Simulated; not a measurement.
# I on the W(110) surface

I atoms on one face of a W(110) slab of four planes, one for every nine atoms of the outermost plane. The atoms were relaxed with PBE. Deeper planes are drawn paler.

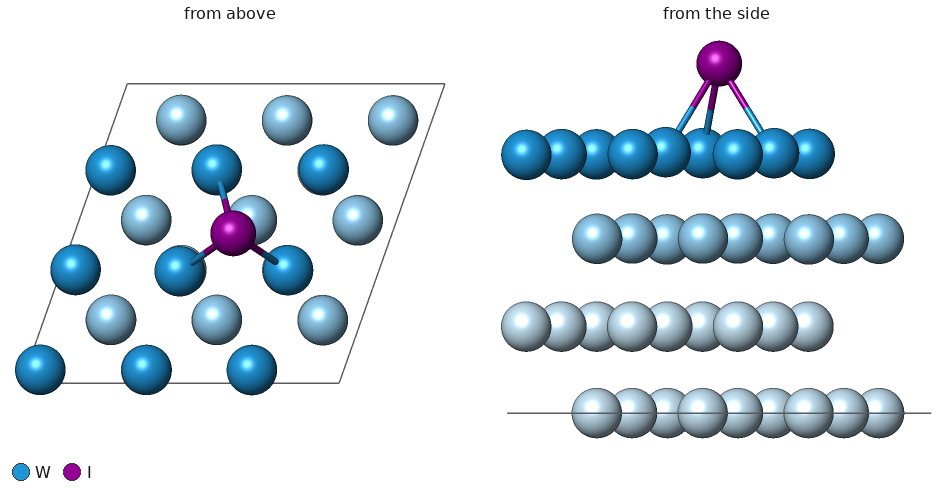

Each I sits in a hollow between three atoms, 2.33 Å above the outermost plane of W, with I–W distances of 2.85–2.88 Å. Whether another site would be lower in energy isn't told by this run.

Measured cost: 25 min on 4 threads of Arm Neoverse V1, shared host (relaxation of atoms, PBE, W36I, 37 atoms, k-mesh 4×4×1, cutoff 420 eV).
